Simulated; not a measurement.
## Run report: SiNH4TeClO, geometry relaxation

- system: SiNH4TeClO
- method: RKS PBE-D4/def2-SVP

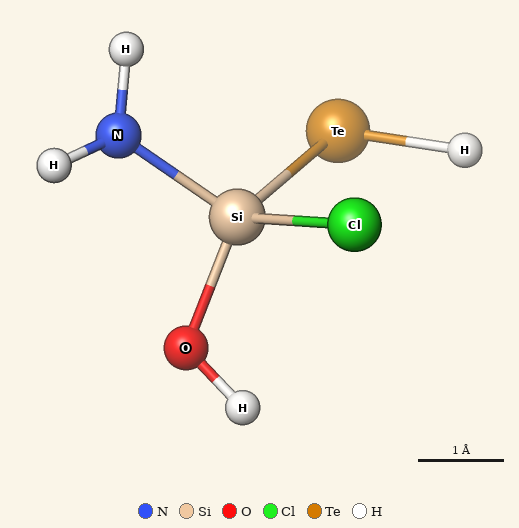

The starting structure (ball-and-stick view, seen at a tilt). Bond lengths as drawn: Cl–Si 2.11 Å, H–N 1.02 Å, H–O 0.97 Å, H–Te 1.68 Å, N–Si 1.72 Å, O–Si 1.67 Å and Si–Te 2.52 Å.

## Input file
```yaml
crystal:
  periodic: [false, false, false]
  atoms:
    - { symbol: "N", position_ang: [1.129167, 1.062039, -0.501974] }
    - { symbol: Si, position_ang: [0.040796, -0.177608, -0.032706] }
    - { symbol: O, position_ang: [1.04072, -1.409191, 0.489507] }
    - { symbol: Cl, position_ang: [-1.198868, -0.99673, -1.527139] }
    - { symbol: Te, position_ang: [-1.458128, 0.875181, 1.693358] }
    - { symbol: H, position_ang: [0.760752, 1.973814, -0.778879] }
    - { symbol: H, position_ang: [1.979186, 0.812701, -1.015779] }
    - { symbol: H, position_ang: [0.597986, -2.270818, 0.585969] }
    - { symbol: H, position_ang: [-2.803111, 0.084411, 1.070443] }
basis:
  gaussian: { orbitals: def2-SVP }
hamiltonian:
  xc: pbe
  dispersion: d4
output:
  forces: true
relax:
  f_tol: 0.003
  max_steps: 120
```

Command:
```bash
dft run input.yaml --threads 1 --pin off --max-ram 2560MiB --backend cpu --events-out ev --progress --plain --runs-dir out
```

## What the program printed
```
The last accepted step is kept in [file] (removed where the run ends without a failure and the disk answers)
Engine: dft, aarch64-unknown-linux-gnu
Functional definition: PBE
  parameter kappa = 0.804
  parameter beta = 0.06672455060314922
  exchange = pbe_x(kappa = kappa, mu = beta*pi^2/3)
  correlation = pbe_c(beta = beta)
1258 factors; their error is unknown
mean field evaluation 1: about -31265.4208 eV, gradient 7.8e1 eV
mean field evaluation 2: about -31168.2288 eV, gradient 1.9e2 eV
mean field evaluation 4: about -31276.1659 eV, gradient 1.8e1 eV
mean field evaluation 8: about -31277.0981 eV, gradient 1.2e-1 eV
mean field evaluation 16: about -31277.0368 eV, gradient 2.0e-3 eV
mean field -31277.03679719 eV, -1149.4099019599 hartree, gradient 4.3e-5 eV, S^2 0.000000; 0 other end points of the search recorded, 0 dependent functions left out
the calculation of the forces begins
reference -31277.03683191 eV, -1149.4099032357 hartree; 37, 37 occupied and 73, 73 virtual orbitals, 1258 factors
relax step   1: F+E_penalty+E_count = -31277.33579317 eV  Δ(F+E_penalty+E_count) = +0.000e0 eV  max|allowed force component| = 1.072e-2 eV/Å  Δτ_max = 0.0000 Å  (29 SCF iters, accepted)
these checks for a lower state are left out or cut short: starts, cluster_reference, orbital_swaps, neighbouring_geometries, increment
1258 factors; their error is unknown
mean field -31277.03681186 eV, -1149.4099024987 hartree, gradient 1.4e-5 eV, S^2 0.000000; 0 other end points of the search recorded, 0 dependent functions left out
the calculation of the forces begins
reference -31277.03684657 eV, -1149.4099037745 hartree; 37, 37 occupied and 73, 73 virtual orbitals, 1258 factors
relax step   2: F+E_penalty+E_count = -31277.33581674 eV  Δ(F+E_penalty+E_count) = -2.357e-5 eV  max|allowed force component| = 8.093e-3 eV/Å  Δτ_max = 0.0021 Å  (22 SCF iters, accepted)
these checks for a lower state are left out or cut short: starts, cluster_reference, orbital_swaps, neighbouring_geometries, increment
1258 factors; their error is unknown
mean field evaluation 32: about -31277.0368 eV, gradient 1.3e-5 eV
mean field -31277.03684813 eV, -1149.4099038319 hartree, gradient 1.3e-5 eV, S^2 0.000000; 0 other end points of the search recorded, 0 dependent functions left out
the calculation of the forces begins
reference -31277.03688285 eV, -1149.4099051075 hartree; 37, 37 occupied and 73, 73 virtual orbitals, 1258 factors
relax step   3: F+E_penalty+E_count = -31277.33583896 eV  Δ(F+E_penalty+E_count) = -2.222e-5 eV  max|allowed force component| = 1.116e-2 eV/Å  Δτ_max = 0.0026 Å  (22 SCF iters, accepted)
these checks for a lower state are left out or cut short: starts, cluster_reference, orbital_swaps, neighbouring_geometries, increment
1258 factors; their error is unknown
mean field -31277.03688581 eV, -1149.4099052165 hartree, gradient 8.1e-6 eV, S^2 0.000000; 0 other end points of the search recorded, 0 dependent functions left out
the calculation of the forces begins
reference -31277.03692052 eV, -1149.4099064922 hartree; 37, 37 occupied and 73, 73 virtual orbitals, 1258 factors
relax step   4: F+E_penalty+E_count = -31277.33586362 eV  Δ(F+E_penalty+E_count) = -2.466e-5 eV  max|allowed force component| = 1.159e-2 eV/Å  Δτ_max = 0.0048 Å  (23 SCF iters, accepted)
these checks for a lower state are left out or cut short: starts, cluster_reference, orbital_swaps, neighbouring_geometries, increment
1258 factors; their error is unknown
mean field -31277.03690560 eV, -1149.4099059438 hartree, gradient 7.0e-6 eV, S^2 0.000000; 0 other end points of the search recorded, 0 dependent functions left out
the calculation of the forces begins
reference -31277.03694031 eV, -1149.4099072195 hartree; 37, 37 occupied and 73, 73 virtual orbitals, 1258 factors
relax step   5: F+E_penalty+E_count = -31277.33587791 eV  Δ(F+E_penalty+E_count) = -1.429e-5 eV  max|allowed force component| = 5.811e-3 eV/Å  Δτ_max = 0.0044 Å  (23 SCF iters, accepted)
these checks for a lower state are left out or cut short: starts, cluster_reference, orbital_swaps, neighbouring_geometries, increment
1258 factors; their error is unknown
mean field -31277.03690096 eV, -1149.4099057732 hartree, gradient 1.9e-5 eV, S^2 0.000000; 0 other end points of the search recorded, 0 dependent functions left out
the calculation of the forces begins
reference -31277.03693567 eV, -1149.4099070489 hartree; 37, 37 occupied and 73, 73 virtual orbitals, 1258 factors
relax step   6: F+E_penalty+E_count = -31277.33588138 eV  Δ(F+E_penalty+E_count) = -3.464e-6 eV  max|allowed force component| = 3.173e-3 eV/Å  Δτ_max = 0.0015 Å  (21 SCF iters, accepted)
these checks for a lower state are left out or cut short: starts, cluster_reference, orbital_swaps, neighbouring_geometries, increment
1258 factors; their error is unknown
mean field -31277.03690751 eV, -1149.4099060140 hartree, gradient 4.8e-5 eV, S^2 0.000000; 0 other end points of the search recorded, 0 dependent functions left out
the calculation of the forces begins
reference -31277.03694223 eV, -1149.4099072897 hartree; 37, 37 occupied and 73, 73 virtual orbitals, 1258 factors
relax step   7: F+E_penalty+E_count = -31277.33588217 eV  Δ(F+E_penalty+E_count) = -7.879e-7 eV  max|allowed force component| = 3.480e-3 eV/Å  Δτ_max = 0.0008 Å  (19 SCF iters, accepted)
these checks for a lower state are left out or cut short: starts, cluster_reference, orbital_swaps, neighbouring_geometries, increment
1258 factors; their error is unknown
mean field -31277.03690521 eV, -1149.4099059293 hartree, gradient 2.5e-5 eV, S^2 0.000000; 0 other end points of the search recorded, 0 dependent functions left out
the calculation of the forces begins
reference -31277.03693993 eV, -1149.4099072052 hartree; 37, 37 occupied and 73, 73 virtual orbitals, 1258 factors
relax step   8: F+E_penalty+E_count = -31277.33588187 eV  Δ(F+E_penalty+E_count) = +2.909e-7 eV  max|allowed force component| = 2.954e-3 eV/Å  Δτ_max = 0.0014 Å  (21 SCF iters, rejected (line search))
these checks for a lower state are left out or cut short: starts, cluster_reference, orbital_swaps, neighbouring_geometries, increment
1258 factors; their error is unknown
mean field evaluation 64: about -31277.0369 eV, gradient 7.2e-5 eV
mean field -31277.03690634 eV, -1149.4099059711 hartree, gradient 7.2e-5 eV, S^2 0.000000; 0 other end points of the search recorded, 0 dependent functions left out
the calculation of the forces begins
reference -31277.03694106 eV, -1149.4099072469 hartree; 37, 37 occupied and 73, 73 virtual orbitals, 1258 factors
relax step   9: F+E_penalty+E_count = -31277.33588361 eV  Δ(F+E_penalty+E_count) = -1.443e-6 eV  max|allowed force component| = 1.520e-3 eV/Å  Δτ_max = 0.0006 Å  (19 SCF iters, accepted)
```

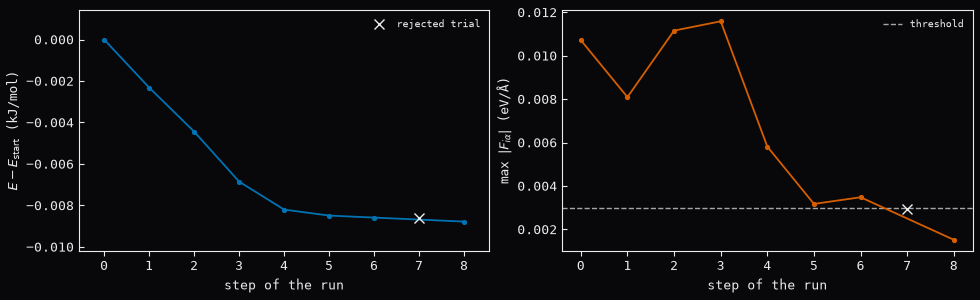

Progress of the relaxation, step by step (the first geometry is step 0 here and step 1 in the log).

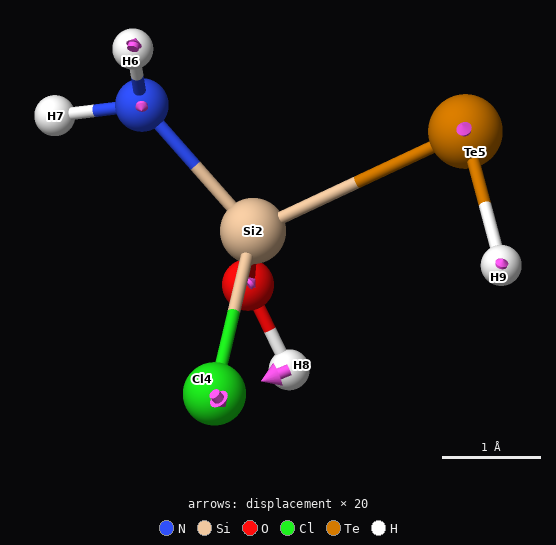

The starting structure with the displacements as pink arrows, magnified 20 times (ball-and-stick view, seen at a tilt). The two geometries are laid on each other by the best rigid fit. After 8 geometry steps the energy has fallen by 0.01 kJ/mol. Largest force component: 0.011 eV/Å at the start, 0.0015 eV/Å at the end. The line search rejected the trial step at point 7 (counted from 0) and went back. The atom that moves furthest after the best rigid fit is H8 (0.016 Å). Largest moves by element: H 0.016 Å, Cl 0.011 Å, Te 0.007 Å, O 0.005 Å, N 0.004 Å, Si 0.002 Å. (Atoms are counted from 1 in the order of the input.)

```
1258 factors; their error is unknown
mean field -31277.03690634 eV, -1149.4099059711 hartree, gradient 7.2e-5 eV, S^2 0.000000; 1 other end points of the search recorded, 0 dependent functions left out
the calculation of the forces begins
reference -31277.03694106 eV, -1149.4099072469 hartree; 37, 37 occupied and 73, 73 virtual orbitals, 1258 factors
Total energy: -31277.33591833 eV, -1149.4208944588 hartree
Atom 0 at     1.126080     1.060762    -0.504591 Å, force     0.000822    -0.000148    -0.000474 eV/Å
Atom 1 at     0.039499    -0.177954    -0.031256 Å, force    -0.001520     0.000341    -0.000667 eV/Å
Atom 2 at     1.040149    -1.407384     0.494059 Å, force     0.000579    -0.000973     0.000334 eV/Å
Atom 3 at    -1.199444    -1.006255    -1.521595 Å, force     0.000550     0.000213     0.000530 eV/Å
Atom 4 at    -1.459786     0.880980     1.690687 Å, force    -0.000067     0.000203    -0.000037 eV/Å
Atom 5 at     0.764165     1.976966    -0.774087 Å, force    -0.000157    -0.000249    -0.000008 eV/Å
Atom 6 at     1.979046     0.812001    -1.012957 Å, force    -0.000312     0.000529     0.000389 eV/Å
Atom 7 at     0.603418    -2.273951     0.571514 Å, force    -0.000170     0.000194    -0.000161 eV/Å
Atom 8 at    -2.804628     0.088634     1.071026 Å, force     0.000275    -0.000110     0.000094 eV/Å
Dipole moment:     0.144969     0.029550    -0.130271 e Å
```

## Trajectory as extended XYZ (Å, eV, eV/Å), 9 frames, from step=1 to step=9
```
9
Properties=species:S:1:pos:R:3:forces:R:3 step=1 energy=-31277.33579
N     1.1292    1.0620   -0.5020   -0.0059   0.0014  -0.0091
Si    0.0408   -0.1776   -0.0327    0.0097  -0.0033   0.0007
O     1.0407   -1.4092    0.4895   -0.0081   0.0029   0.0013
Cl   -1.1989   -0.9967   -1.5271   -0.0001  -0.0019   0.0001
Te   -1.4581    0.8752    1.6934   -0.0061  -0.0037  -0.0034
H     0.7608    1.9738   -0.7789    0.0107  -0.0027   0.0020
H     1.9792    0.8127   -1.0158   -0.0106   0.0033   0.0072
H     0.5980   -2.2708    0.5860    0.0033  -0.0006  -0.0023
H    -2.8031    0.0844    1.0704    0.0071   0.0044   0.0035
9
Properties=species:S:1:pos:R:3:forces:R:3 step=2 energy=-31277.33582
N     1.1281    1.0620   -0.5020   -0.0074  -0.0026  -0.0063
Si    0.0402   -0.1782   -0.0333    0.0081   0.0033   0.0060
O     1.0403   -1.4089    0.4906   -0.0060   0.0009  -0.0019
Cl   -1.1989   -0.9986   -1.5274    0.0014  -0.0013   0.0017
Te   -1.4575    0.8760    1.6929    0.0023   0.0008  -0.0008
H     0.7607    1.9742   -0.7781    0.0067   0.0000   0.0015
H     1.9788    0.8131   -1.0145   -0.0022   0.0012   0.0020
H     0.5988   -2.2715    0.5842    0.0024  -0.0007  -0.0019
H    -2.8020    0.0858    1.0706   -0.0053  -0.0017  -0.0004
9
Properties=species:S:1:pos:R:3:forces:R:3 step=3 energy=-31277.33584
N     1.1278    1.0618   -0.5025   -0.0112  -0.0041  -0.0009
Si    0.0402   -0.1782   -0.0329    0.0062   0.0034   0.0026
O     1.0403   -1.4087    0.4910   -0.0029   0.0006   0.0000
Cl   -1.1986   -1.0003   -1.5264    0.0001  -0.0008   0.0007
Te   -1.4582    0.8765    1.6924    0.0081   0.0055   0.0036
H     0.7616    1.9749   -0.7772    0.0033   0.0021   0.0011
H     1.9785    0.8129   -1.0145    0.0040  -0.0010  -0.0011
H     0.6000   -2.2721    0.5819    0.0014  -0.0002  -0.0019
H    -2.8031    0.0871    1.0711   -0.0090  -0.0054  -0.0041
9
Properties=species:S:1:pos:R:3:forces:R:3 step=4 energy=-31277.33586
N     1.1271    1.0614   -0.5034   -0.0116  -0.0051   0.0033
Si    0.0399   -0.1781   -0.0322    0.0033   0.0044  -0.0006
O     1.0403   -1.4081    0.4921    0.0012  -0.0016   0.0018
Cl   -1.1987   -1.0032   -1.5243   -0.0010  -0.0002  -0.0007
Te   -1.4591    0.8778    1.6918    0.0082   0.0067   0.0050
H     0.7632    1.9760   -0.7757   -0.0007   0.0028   0.0007
H     1.9783    0.8124   -1.0142    0.0081  -0.0025  -0.0032
H     0.6019   -2.2731    0.5776    0.0002   0.0013  -0.0017
H    -2.8044    0.0886    1.0711   -0.0078  -0.0058  -0.0047
9
Properties=species:S:1:pos:R:3:forces:R:3 step=5 energy=-31277.33588
N     1.1263    1.0610   -0.5042   -0.0058  -0.0037   0.0028
Si    0.0395   -0.1781   -0.0314    0.0009   0.0054  -0.0020
O     1.0403   -1.4075    0.4933    0.0028  -0.0042   0.0023
Cl   -1.1991   -1.0054   -1.5224   -0.0011  -0.0002  -0.0007
Te   -1.4596    0.8794    1.6915    0.0030   0.0030   0.0019
H     0.7642    1.9768   -0.7745   -0.0023   0.0011   0.0006
H     1.9784    0.8119   -1.0136    0.0054  -0.0016  -0.0020
H     0.6037   -2.2739    0.5736   -0.0003   0.0027  -0.0011
H    -2.8050    0.0895    1.0706   -0.0026  -0.0025  -0.0018
9
Properties=species:S:1:pos:R:3:forces:R:3 step=6 energy=-31277.33588
N     1.1261    1.0608   -0.5045   -0.0004  -0.0018  -0.0004
Si    0.0395   -0.1780   -0.0313   -0.0017   0.0027   0.0003
O     1.0403   -1.4073    0.4937    0.0027  -0.0032   0.0010
Cl   -1.1998   -1.0060   -1.5214    0.0001  -0.0002  -0.0010
Te   -1.4597    0.8800    1.6913   -0.0003   0.0009   0.0002
H     0.7643    1.9770   -0.7742   -0.0012  -0.0001   0.0005
H     1.9788    0.8119   -1.0131    0.0010   0.0001  -0.0001
H     0.6040   -2.2740    0.5722   -0.0007   0.0018  -0.0007
H    -2.8050    0.0894    1.0702    0.0005  -0.0003   0.0001
9
Properties=species:S:1:pos:R:3:forces:R:3 step=7 energy=-31277.33588
N     1.1262    1.0608   -0.5045   -0.0011  -0.0011   0.0001
Si    0.0395   -0.1779   -0.0313   -0.0024   0.0008  -0.0024
O     1.0402   -1.4073    0.4939    0.0018  -0.0035   0.0012
Cl   -1.1995   -1.0063   -1.5217    0.0013   0.0011   0.0011
Te   -1.4598    0.8804    1.6909    0.0004   0.0018   0.0013
H     0.7644    1.9771   -0.7740   -0.0010   0.0000   0.0001
H     1.9788    0.8119   -1.0132    0.0014   0.0001  -0.0003
H     0.6035   -2.2739    0.5719    0.0001   0.0017  -0.0005
H    -2.8048    0.0889    1.0708   -0.0005  -0.0009  -0.0006
9
Properties=species:S:1:pos:R:3:forces:R:3 step=8 energy=-31277.33588 accepted=F
N     1.1257    1.0607   -0.5045    0.0030   0.0007  -0.0007
Si    0.0393   -0.1781   -0.0309   -0.0009   0.0010  -0.0029
O     1.0402   -1.4075    0.4940    0.0002  -0.0013   0.0018
Cl   -1.1992   -1.0067   -1.5216   -0.0003   0.0006   0.0019
Te   -1.4597    0.8817    1.6907   -0.0004  -0.0018  -0.0015
H     0.7639    1.9769   -0.7739    0.0000  -0.0005   0.0001
H     1.9788    0.8120   -1.0127   -0.0011   0.0009   0.0005
H     0.6036   -2.2742    0.5709    0.0000   0.0002  -0.0001
H    -2.8041    0.0889    1.0708   -0.0004   0.0003   0.0010
9
Properties=species:S:1:pos:R:3:forces:R:3 step=9 energy=-31277.33588
N     1.1261    1.0608   -0.5046    0.0008  -0.0001  -0.0005
Si    0.0395   -0.1780   -0.0313   -0.0015   0.0003  -0.0007
O     1.0401   -1.4074    0.4941    0.0006  -0.0010   0.0003
Cl   -1.1994   -1.0063   -1.5216    0.0006   0.0002   0.0005
Te   -1.4598    0.8810    1.6907   -0.0001   0.0002   0.0000
H     0.7642    1.9770   -0.7741   -0.0002  -0.0002   0.0000
H     1.9790    0.8120   -1.0130   -0.0003   0.0005   0.0004
H     0.6034   -2.2740    0.5715   -0.0002   0.0002  -0.0002
H    -2.8046    0.0886    1.0710    0.0003  -0.0001   0.0001
```

## Results in brief

```csv
quantity,value
outcome,converged
total energy,−31277.3359 eV
mean-field energy,−31277.0369 eV
largest force (length of the vector) at the end,0.002 eV/Å
hardware,"1 thread of Arm Neoverse V1, 24 GiB of memory available, shared host"
wall time,48 s
peak memory,0.18 GiB
```
